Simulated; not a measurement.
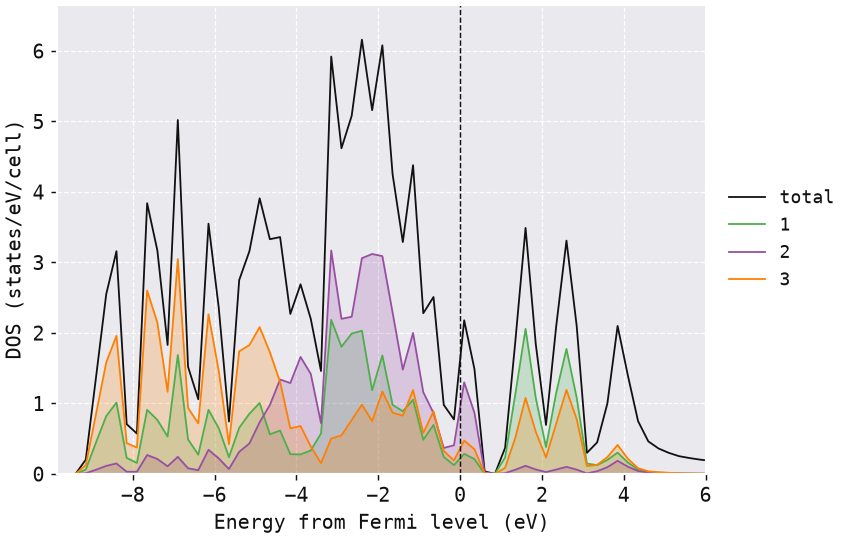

Density of states. Energies are counted from the Fermi level. The partial curves are projected on Löwdin-orthogonalised atomic shells.

Structure: CoPdO2, space group P1, 4 atoms in the cell; a = 2.79 Å, b = 2.89 Å, c = 6.28 Å, α = 104.64°, β = 105.59°, γ = 58.36°.

Computed with an electronic-structure code: DFT with r2SCAN, PAW plane waves, U = 4.23 eV, J = 0.9 eV on Co d, no spin polarisation, 8×7×3 k mesh, 500 eV cutoff, Gaussian smearing of 0.047 eV.

Assign each number in the legend. The candidates: Co, O, Pd.

Answer. 1 is Co; 2 is Pd; 3 is O.

What is the density of states at the Fermi level?

Answer. It is a metal. The density of states at the Fermi level isn't well fixed here: it changes fast, and within 0.3 eV it runs from 0.77 to 2.2 per eV and cell.

The run has no spin polarisation, so a magnetic state may lie lower. The atoms aren't at rest in this cell (largest force 8.3 eV/Å), so the relaxed material can differ. The cell is at 18 GPa in this functional.

Time and hardware: the run behind this (4 atoms in its input) took 62 s (wall time) on 2 threads (processor not recorded). The program was a development build.
